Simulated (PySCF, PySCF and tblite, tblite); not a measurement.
# C₆H₁₁N: a path driven as rotation about a bond, and NMR exchange

Aim: the barrier and rate of rotation about a bond in C₆H₁₁N (`[H]/N=C\C/C(C)=C\C`), and what it does to NMR lines.

Programs: PySCF 2.14.0 with density-fitted response routines of our own, and tblite 0.8.0. All values are computed, except where a source is named. Atoms count from 0 throughout.

## Step 1: The molecule as given

18 atoms, charge 0, multiplicity 1; geometry from: force field or distance geometry start.

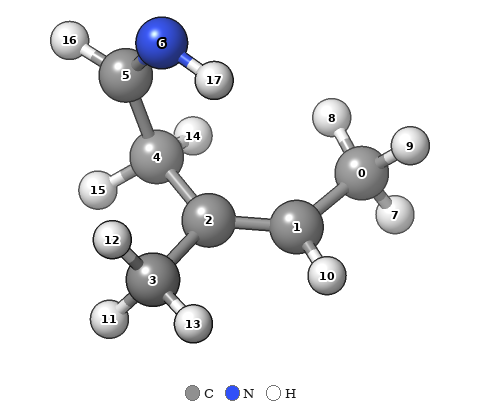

The starting geometry (carbon grey, nitrogen blue, hydrogen white), atoms numbered.

## Step 2: GFN2-xTB relaxation, start minimum

Job settings and geometry (Å):

```
{"job": {"xc": "GFN2-xTB", "basis": "xTB", "kind": "relax"}, "charge": 0, "multiplicity": 1}
C      1.627900    -1.616500    -0.218000
C      1.125000    -0.300700    -0.763100
C      0.251400     0.532700    -0.183200
C     -0.161800     1.816600    -0.896600
C     -0.404200     0.323800     1.169600
C     -1.819400    -0.225000     1.090800
N     -2.305100    -0.905100     0.106700
H      2.690000    -1.536400     0.029300
H      1.088400    -1.949600     0.675500
H      1.491300    -2.390200    -0.975700
H      1.548300    -0.044000    -1.725600
H      0.105200     2.675900    -0.278800
H     -1.247400     1.826600    -1.048800
H      0.333100     1.918800    -1.863900
H      0.175200    -0.331100     1.809800
H     -0.452700     1.282500     1.710600
H     -2.445600    -0.055000     1.985400
H     -1.608300    -1.016900    -0.635900
```

The run is started by

```bash
$ OMP_NUM_THREADS=1 python ens_run.py task.json out
```

This one command runs the whole study; its stages follow in the order run.

Standard output:

```text
step      E/eV     max force
  0    -580.07597    2.612
  1    -580.11637    2.582
  2    -580.16054    0.395
  3    -580.17156    0.297
  4    -580.18467    0.237
  5    -580.18692    0.171
  6    -580.18991    0.158
  7    -580.19285    0.114
  8    -580.19384    0.084
  9    -580.19480    0.083
 10    -580.19555    0.093
 11    -580.19623    0.089
 12    -580.19665    0.057
 13    -580.19698    0.047
 14    -580.19730    0.045
 15    -580.19763    0.054
 16    -580.19791    0.040
 17    -580.19815    0.036
 18    -580.19836    0.038
 19    -580.19858    0.041
 20    -580.19879    0.045
 21    -580.19900    0.042
 22    -580.19928    0.054
 23    -580.19966    0.064
 24    -580.20013    0.060
 25    -580.20061    0.050
 26    -580.20101    0.049
 27    -580.20136    0.056
 28    -580.20171    0.054
 29    -580.20204    0.039
 30    -580.20233    0.040
 31    -580.20257    0.042
 32    -580.20283    0.057
 33    -580.20312    0.049
 34    -580.20342    0.058
 35    -580.20376    0.061
 36    -580.20418    0.061
 37    -580.20474    0.076
 38    -580.20540    0.077
 39    -580.20604    0.081
 40    -580.20662    0.071
 41    -580.20717    0.064
 42    -580.20761    0.055
 43    -580.20790    0.046
 44    -580.20808    0.040
 45    -580.20826    0.034
 46    -580.20851    0.048
 47    -580.20880    0.043
 48    -580.20909    0.059
 49    -580.20935    0.051
 50    -580.20971    0.062
 51    -580.21009    0.063
 52    -580.21059    0.058
 53    -580.21114    0.057
 54    -580.21165    0.045
 55    -580.21203    0.035
 56    -580.21225    0.034
 57    -580.21238    0.035
 58    -580.21250    0.033
 59    -580.21264    0.032
 60    -580.21276    0.034
 61    -580.21284    0.024
 62    -580.21292    0.022
 63    -580.21300    0.020
 64    -580.21312    0.022
 65    -580.21318    0.022
 66    -580.21325    0.021
 67    -580.21331    0.022
 68    -580.21340    0.027
 69    -580.21353    0.031
 70    -580.21368    0.025
 71    -580.21379    0.024
 72    -580.21386    0.019
 73    -580.21391    0.017
 74    -580.21395    0.015
 75    -580.21398    0.016
 76    -580.21401    0.017
 77    -580.21405    0.014
 78    -580.21409    0.018
 79    -580.21414    0.021
 80    -580.21419    0.026
 81    -580.21425    0.024
 82    -580.21434    0.021
 83    -580.21443    0.024
 84    -580.21452    0.022
 85    -580.21459    0.026
 86    -580.21469    0.026
 87    -580.21480    0.026
 88    -580.21491    0.025
 89    -580.21499    0.025
 90    -580.21506    0.022
 91    -580.21513    0.022
 92    -580.21521    0.021
 93    -580.21527    0.016
 94    -580.21530    0.012
 95    -580.21533    0.011
 96    -580.21535    0.011
 97    -580.21538    0.013
 98    -580.21541    0.013
 99    -580.21543    0.013
100    -580.21546    0.013
101    -580.21549    0.012
102    -580.21552    0.012
103    -580.21555    0.013
104    -580.21558    0.012
105    -580.21562    0.013
106    -580.21565    0.010
107    -580.21567    0.007
108    -580.21567    0.005
109    -580.21568    0.005
110    -580.21568    0.004
111    -580.21569    0.004
112    -580.21569    0.003
113    -580.21569    0.002
```

The energy fell by 0.140 eV, and the atoms moved 0.24 Å (root mean square).

## Step 3: Relaxed scan, rotation

Job settings and geometry (Å):

```
{"job": {"xc": "GFN2-xTB", "basis": "xTB", "coordinate": [["t", [4, 5, 6, 17], 0.5], ["t", [16, 5, 6, 17], 0.5]], "kind": "drive"}, "charge": 0, "multiplicity": 1}
C      1.437324    -1.620127    -0.183482
C      1.041863    -0.296347    -0.753882
C      0.259161     0.617385    -0.190488
C     -0.083549     1.902372    -0.884838
C     -0.405935     0.429446     1.146415
C     -1.630132    -0.452977     1.081377
N     -2.071435    -1.117791     0.118513
H      2.504725    -1.624162     0.041834
H      0.887143    -1.862467     0.720710
H      1.255660    -2.406539    -0.915367
H      1.471085    -0.083991    -1.725657
H      0.251234     2.754390    -0.292677
H     -1.164137     1.985960    -1.005415
H      0.382320     1.957736    -1.865382
H      0.281177    -0.016321     1.871228
H     -0.714284     1.396669     1.551673
H     -2.193887    -0.512905     2.009939
H     -1.517093    -1.044013    -0.736157
```

Standard output:

```text
point  coordinate     E/eV
  0    -76.000     -580.15251
  1    -62.100     -579.96724
  2    -47.900     -579.67649
  3    -32.400     -579.32404
  4    -14.900     -579.20385
  5      0.200     -579.20429
  6     15.100     -579.19743
  7     33.000     -579.27857
  8     47.900     -579.59545
  9     62.200     -579.86243
 10     76.200     -580.03305
 11     90.100     -580.08746
```

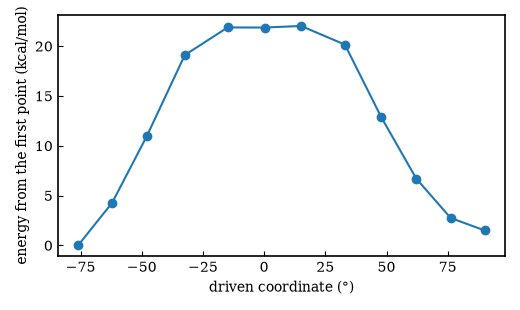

Energy along the scan.

## Step 4: Nudged elastic band, leg 1

The job, as its differences from that of step 3:

```diff
@@ -1,2 +1,2 @@
-{"job": {"xc": "GFN2-xTB", "basis": "xTB", "coordinate": [["t", [4, 5, 6, 17], 0.5], ["t", [16, 5, 6, 17], 0.5]], "kind": "drive"}, "charge": 0, "multiplicity": 1}
+{"job": {"xc": "GFN2-xTB", "basis": "xTB", "kind": "neb"}, "charge": 0, "multiplicity": 1}
 C      1.437324    -1.620127    -0.183482
```

Standard output:

```text
image   E - E0 / eV
  0       0.0000
  1       0.1939
  2       0.0005
  3       0.1426
  4       0.1313
  5       0.1231
  6       0.1187
```

The run did not converge, so its numbers are no properties of the molecule.

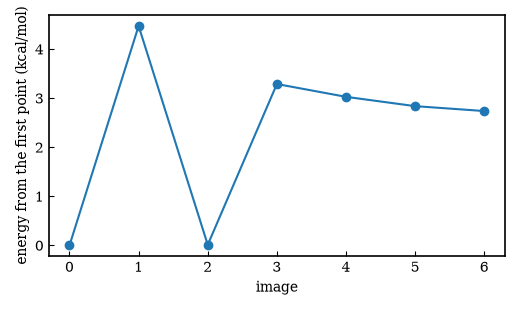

Energy along the band.

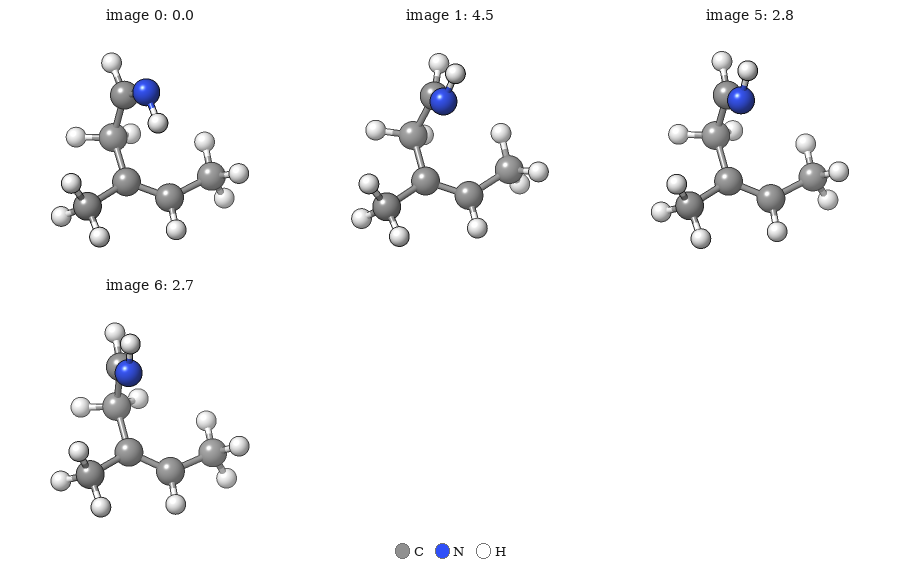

Images along the band, with energies in kcal/mol.

## Step 5: Saddle search, leg 1

Job settings and geometry (Å):

```
{"job": {"xc": "GFN2-xTB", "basis": "xTB", "kind": "saddle"}, "charge": 0, "multiplicity": 1}
C      1.508767    -1.623227    -0.158373
C      1.139154    -0.284186    -0.709535
C      0.326185     0.616960    -0.171422
C      0.029511     1.916270    -0.858864
C     -0.406155     0.434909     1.125719
C     -1.716683    -0.329926     0.988128
N     -2.059161    -1.003333     0.027588
H      2.576664    -1.656085     0.064490
H      0.952032    -1.863507     0.741590
H      1.307018    -2.395867    -0.900147
H      1.609825    -0.051637    -1.657516
H      0.346034     2.752767    -0.235013
H     -1.044123     2.008061    -1.022971
H      0.541921     1.981576    -1.814819
H      0.206578    -0.118043     1.841242
H     -0.633134     1.404661     1.575805
H     -2.356924    -0.222712     1.889962
H     -2.327506    -1.566680    -0.725864
```

Standard output:

```text
step      E/eV     max force
  0    -579.19743   0.0702
  1    -579.20143   0.0631
  2    -579.20249   0.1326
  3    -579.20247   0.0295
  4    -579.20325   0.0433
  5    -579.20370   0.0512
  6    -579.20399   0.0285
  7    -579.20404   0.0166
  8    -579.20405   0.0075
  9    -579.20406   0.0041
lowest wavenumbers (cm-1): -1117.3 31.2 54.6 91.2 140.0 161.9
```

Point group C1; 1 imaginary mode, 1117i cm⁻¹, carried by H17, N6. Steps downhill from it reached both ends.

At the saddle the angle C5–N6–H17 (179°) is nearly straight.

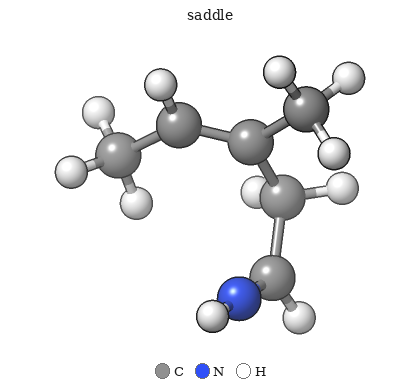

The saddle point.

## Step 6: Shieldings, start: revPBE/pcSseg-1

Job settings and geometry (Å):

```
{"job": {"kind": "nmr", "xc": "revPBE", "basis": "pcSseg-1", "pop": false}, "charge": 0, "multiplicity": 1}
C      1.437324    -1.620127    -0.183482
C      1.041863    -0.296347    -0.753882
C      0.259161     0.617385    -0.190488
C     -0.083549     1.902372    -0.884838
C     -0.405935     0.429446     1.146415
C     -1.630132    -0.452977     1.081377
N     -2.071435    -1.117791     0.118513
H      2.504725    -1.624162     0.041834
H      0.887143    -1.862467     0.720710
H      1.255660    -2.406539    -0.915367
H      1.471085    -0.083991    -1.725657
H      0.251234     2.754390    -0.292677
H     -1.164137     1.985960    -1.005415
H      0.382320     1.957736    -1.865382
H      0.281177    -0.016321     1.871228
H     -0.714284     1.396669     1.551673
H     -2.193887    -0.512905     2.009939
H     -1.517093    -1.044013    -0.736157
```

Standard output:

```text
coarse grid: 14400 points
cycle   1  E = -289.6958375898  dE =  5.571e-01  |g| = 6.491e-01  |ddm| = 3.777e+00
cycle   2  E = -289.5092117653  dE =  1.866e-01  |g| = 1.077e+00  |ddm| = 1.848e+00
cycle   3  E = -289.7878694576  dE = -2.787e-01  |g| = 2.969e-01  |ddm| = 1.302e+00
cycle   4  E = -289.8088063906  dE = -2.094e-02  |g| = 5.175e-02  |ddm| = 2.718e-01
cycle   5  E = -289.8093469397  dE = -5.405e-04  |g| = 2.027e-02  |ddm| = 7.466e-02
cycle   6  E = -289.8094119952  dE = -6.506e-05  |g| = 1.225e-02  |ddm| = 2.732e-02
cycle   7  E = -289.8094490407  dE = -3.705e-05  |g| = 2.715e-03  |ddm| = 1.226e-02
cycle   8  E = -289.8094509213  dE = -1.881e-06  |g| = 5.106e-04  |ddm| = 3.148e-03
final grid: 137336 points
cycle   9  E = -289.8535569249  dE = -8.550e-05  |g| = 1.363e-02  |ddm| = 5.810e-02
cycle  10  E = -289.8535048708  dE =  5.205e-05  |g| = 1.959e-02  |ddm| = 3.253e-02
cycle  11  E = -289.8536046668  dE = -9.980e-05  |g| = 2.439e-03  |ddm| = 2.043e-02
cycle  12  E = -289.8536059801  dE = -1.313e-06  |g| = 7.751e-04  |ddm| = 2.407e-03
cycle  13  E = -289.8536061074  dE = -1.273e-07  |g| = 2.096e-04  |ddm| = 8.508e-04
cycle  14  E = -289.8536061150  dE = -7.633e-09  |g| = 1.012e-04  |ddm| = 2.718e-04
cycle  15  E = -289.8536061172  dE = -2.218e-09  |g| = 4.217e-05  |ddm| = 1.251e-04
cycle  16  E = -289.8536061177  dE = -4.691e-10  |g| = 6.311e-06  |ddm| = 4.374e-05
converged SCF energy = -289.8536061177

GIAO shielding tensors (ppm)
atom      isotropic    diamagn.    paramagn.     s11        s22        s33       span
  0 C      164.387     249.370     -84.983    148.793    163.852    180.515     31.722
  1 C       53.193     255.540    -202.348    -48.959     69.697    138.840    187.799
  2 C       51.458     261.611    -210.153    -53.255     56.094    151.534    204.789
  3 C      153.249     247.194     -93.945    129.747    146.844    183.156     53.409
  4 C      136.314     253.644    -117.329    120.584    124.670    163.689     43.106
  5 C       17.104     252.193    -235.089    -94.217     25.530    119.997    214.214
  6 N      -76.645     328.343    -404.987   -405.563    -91.172    266.801    672.363
  7 H       30.065      29.084       0.981     26.107     27.330     36.758     10.651
  8 H       30.312      33.080      -2.768     26.065     31.804     33.068      7.003
  9 H       30.110      29.828       0.282     26.584     27.836     35.910      9.326
 10 H       25.729      34.481      -8.752     23.718     24.810     28.659      4.941
 11 H       29.909      29.600       0.308     26.163     28.018     35.544      9.381
 12 H       30.025      30.686      -0.660     26.468     28.782     34.826      8.359
 13 H       30.065      31.100      -1.035     26.407     28.947     34.842      8.435
 14 H       28.402      32.974      -4.572     25.106     28.147     31.953      6.847
 15 H       29.046      32.600      -3.554     25.673     29.406     32.058      6.385
 16 H       23.870      28.565      -4.695     21.687     22.550     27.373      5.686
 17 H       20.598      37.687     -17.089      9.273     24.189     28.332     19.059
```

Run time: 52 s. Hardware: 1 thread of Arm Neoverse N1, shared host; peak memory 0.63 GiB.

Key values: HOMO -5.66 eV, LUMO -0.82 eV; dipole 2.27 D.

## Step 7: Shieldings, saddle of leg 1: revPBE/pcSseg-1

Job settings and geometry (Å):

```
{"job": {"kind": "nmr", "xc": "revPBE", "basis": "pcSseg-1", "pop": false}, "charge": 0, "multiplicity": 1}
C      1.478161    -1.623086    -0.130728
C      1.126688    -0.291814    -0.712574
C      0.328768     0.624874    -0.179031
C      0.026873     1.914702    -0.882720
C     -0.386987     0.442713     1.128301
C     -1.652741    -0.393813     1.011158
N     -2.060287    -0.939147    -0.003627
H      2.517224    -1.626529     0.203600
H      0.838060    -1.883070     0.706504
H      1.376778    -2.395592    -0.892012
H      1.599051    -0.081097    -1.664284
H      0.347384     2.763943    -0.278457
H     -1.047652     2.004720    -1.041119
H      0.527624     1.966279    -1.846014
H      0.253072    -0.041599     1.869767
H     -0.678112     1.413074     1.538420
H     -2.196000    -0.467571     1.978105
H     -2.397904    -1.386985    -0.805289
```

Standard output:

```text
coarse grid: 14400 points
cycle   1  E = -289.6354107978  dE =  6.448e-01  |g| = 7.012e-01  |ddm| = 3.799e+00
cycle   2  E = -289.3920669391  dE =  2.433e-01  |g| = 1.204e+00  |ddm| = 2.168e+00
cycle   3  E = -289.7406236920  dE = -3.486e-01  |g| = 3.070e-01  |ddm| = 1.714e+00
cycle   4  E = -289.7634376875  dE = -2.281e-02  |g| = 5.143e-02  |ddm| = 3.127e-01
cycle   5  E = -289.7639489867  dE = -5.113e-04  |g| = 2.286e-02  |ddm| = 8.145e-02
cycle   6  E = -289.7640198237  dE = -7.084e-05  |g| = 1.523e-02  |ddm| = 3.191e-02
cycle   7  E = -289.7640795843  dE = -5.976e-05  |g| = 2.934e-03  |ddm| = 1.550e-02
cycle   8  E = -289.7640817181  dE = -2.134e-06  |g| = 5.355e-04  |ddm| = 3.067e-03
final grid: 137336 points
cycle   9  E = -289.8090807363  dE = -7.320e-05  |g| = 1.342e-02  |ddm| = 5.309e-02
cycle  10  E = -289.8090260198  dE =  5.472e-05  |g| = 1.959e-02  |ddm| = 3.298e-02
cycle  11  E = -289.8091276275  dE = -1.016e-04  |g| = 2.112e-03  |ddm| = 2.112e-02
cycle  12  E = -289.8091286354  dE = -1.008e-06  |g| = 7.633e-04  |ddm| = 2.512e-03
cycle  13  E = -289.8091287848  dE = -1.493e-07  |g| = 1.670e-04  |ddm| = 8.523e-04
cycle  14  E = -289.8091287898  dE = -5.045e-09  |g| = 9.692e-05  |ddm| = 2.229e-04
cycle  15  E = -289.8091287916  dE = -1.786e-09  |g| = 3.620e-05  |ddm| = 9.984e-05
cycle  16  E = -289.8091287919  dE = -2.956e-10  |g| = 5.796e-06  |ddm| = 3.980e-05
converged SCF energy = -289.8091287919

GIAO shielding tensors (ppm)
atom      isotropic    diamagn.    paramagn.     s11        s22        s33       span
  0 C      164.654     248.857     -84.203    149.485    163.737    180.740     31.255
  1 C       56.680     254.502    -197.822    -43.992     75.632    138.400    182.392
  2 C       48.908     259.710    -210.802    -56.663     51.917    151.471    208.134
  3 C      152.985     247.008     -94.024    129.632    146.474    182.847     53.215
  4 C      128.632     252.914    -124.282    106.475    112.361    167.060     60.585
  5 C       33.738     249.593    -215.855    -26.948     18.613    109.548    136.496
  6 N     -118.363     328.518    -446.882   -639.085    -54.355    338.350    977.435
  7 H       30.149      28.977       1.172     26.256     27.472     36.718     10.462
  8 H       30.294      32.890      -2.596     26.252     31.784     32.844      6.592
  9 H       30.255      29.881       0.374     26.704     28.013     36.050      9.346
 10 H       26.050      34.184      -8.134     24.054     25.184     28.912      4.859
 11 H       30.031      29.359       0.672     26.312     28.252     35.529      9.217
 12 H       30.126      30.601      -0.475     26.897     28.945     34.535      7.638
 13 H       30.211      30.993      -0.782     26.676     29.007     34.949      8.273
 14 H       28.262      32.722      -4.461     24.939     28.797     31.049      6.110
 15 H       28.938      32.120      -3.182     26.045     29.526     31.243      5.198
 16 H       21.979      26.479      -4.500     18.611     19.291     28.033      9.422
 17 H       10.546      35.111     -24.565    -14.780     22.107     24.311     39.090
```

Wall time 51 s (1 thread of Arm Neoverse N1, shared host); peak memory 0.63 GiB.

In short: HOMO -4.36 eV, LUMO -0.78 eV; dipole 0.23 D.

## Step 8: Shieldings, end: revPBE/pcSseg-1

Job settings and geometry (Å):

```
{"job": {"kind": "nmr", "xc": "revPBE", "basis": "pcSseg-1", "pop": false}, "charge": 0, "multiplicity": 1}
C      1.662353    -1.636814    -0.025764
C      1.276782    -0.318902    -0.614430
C      0.374217     0.543784    -0.166757
C      0.063392     1.812516    -0.901548
C     -0.448367     0.336624     1.076893
C     -1.792590    -0.262619     0.801100
N     -2.210278    -0.439614    -0.366170
H      2.741168    -1.677991     0.126803
H      1.167469    -1.834502     0.920117
H      1.397454    -2.434923    -0.719341
H      1.808543    -0.076521    -1.526321
H      0.244053     2.680020    -0.266172
H     -0.987812     1.811493    -1.184329
H      0.667815     1.906026    -1.799308
H      0.065161    -0.302008     1.799125
H     -0.619942     1.298883     1.571686
H     -2.358727    -0.513267     1.714002
H     -3.138016    -0.849371    -0.447107
```

Standard output:

```text
coarse grid: 14400 points
cycle   1  E = -289.6844565345  dE =  5.741e-01  |g| = 6.753e-01  |ddm| = 3.811e+00
cycle   2  E = -289.4380813595  dE =  2.464e-01  |g| = 1.192e+00  |ddm| = 2.377e+00
cycle   3  E = -289.7860120321  dE = -3.479e-01  |g| = 2.996e-01  |ddm| = 1.791e+00
cycle   4  E = -289.8071551078  dE = -2.114e-02  |g| = 5.002e-02  |ddm| = 2.816e-01
cycle   5  E = -289.8076786229  dE = -5.235e-04  |g| = 1.652e-02  |ddm| = 6.902e-02
cycle   6  E = -289.8077090828  dE = -3.046e-05  |g| = 1.187e-02  |ddm| = 2.455e-02
cycle   7  E = -289.8077436948  dE = -3.461e-05  |g| = 2.990e-03  |ddm| = 1.200e-02
cycle   8  E = -289.8077459667  dE = -2.272e-06  |g| = 4.656e-04  |ddm| = 2.997e-03
final grid: 137336 points
cycle   9  E = -289.8516194488  dE = -6.000e-05  |g| = 1.420e-02  |ddm| = 5.046e-02
cycle  10  E = -289.8515486748  dE =  7.077e-05  |g| = 2.187e-02  |ddm| = 3.634e-02
cycle  11  E = -289.8516682273  dE = -1.196e-04  |g| = 4.106e-03  |ddm| = 2.494e-02
cycle  12  E = -289.8516721855  dE = -3.958e-06  |g| = 6.010e-04  |ddm| = 3.913e-03
cycle  13  E = -289.8516722588  dE = -7.325e-08  |g| = 1.832e-04  |ddm| = 7.113e-04
cycle  14  E = -289.8516722642  dE = -5.390e-09  |g| = 1.043e-04  |ddm| = 2.424e-04
cycle  15  E = -289.8516722668  dE = -2.656e-09  |g| = 3.106e-05  |ddm| = 1.198e-04
cycle  16  E = -289.8516722671  dE = -2.400e-10  |g| = 4.994e-06  |ddm| = 3.239e-05
converged SCF energy = -289.8516722671

GIAO shielding tensors (ppm)
atom      isotropic    diamagn.    paramagn.     s11        s22        s33       span
  0 C      164.891     248.593     -83.702    148.682    164.843    181.148     32.466
  1 C       57.484     253.979    -196.495    -39.476     74.342    137.585    177.061
  2 C       46.779     260.042    -213.263    -58.489     47.777    151.050    209.540
  3 C      152.750     247.139     -94.389    130.563    144.253    183.434     52.871
  4 C      136.845     251.813    -114.969    119.764    128.082    162.689     42.925
  5 C       12.318     250.217    -237.899    -87.842      7.023    117.772    205.615
  6 N      -80.493     322.030    -402.523   -394.565    -74.969    228.055    622.620
  7 H       30.102      28.470       1.632     26.155     27.696     36.453     10.298
  8 H       30.059      32.659      -2.600     25.860     31.293     33.023      7.163
  9 H       30.029      29.679       0.350     26.256     27.765     36.066      9.811
 10 H       26.081      33.814      -7.734     23.712     25.268     29.262      5.550
 11 H       30.152      29.582       0.570     26.566     28.485     35.406      8.840
 12 H       29.267      30.309      -1.041     25.192     29.004     33.606      8.414
 13 H       30.089      30.956      -0.868     26.776     28.736     34.755      7.979
 14 H       28.242      33.054      -4.812     24.488     29.172     31.066      6.577
 15 H       29.053      31.305      -2.252     26.005     28.826     32.327      6.322
 16 H       23.048      28.698      -5.650     21.320     23.286     24.538      3.218
 17 H       21.170      29.198      -8.028     14.078     23.711     25.720     11.642
```

Run time: 51 s. Hardware: 1 thread of Arm Neoverse N1, shared host; peak memory 0.63 GiB.

Key values: HOMO -5.39 eV, LUMO -0.93 eV; dipole 1.72 D.

[end of part 1 of 2]
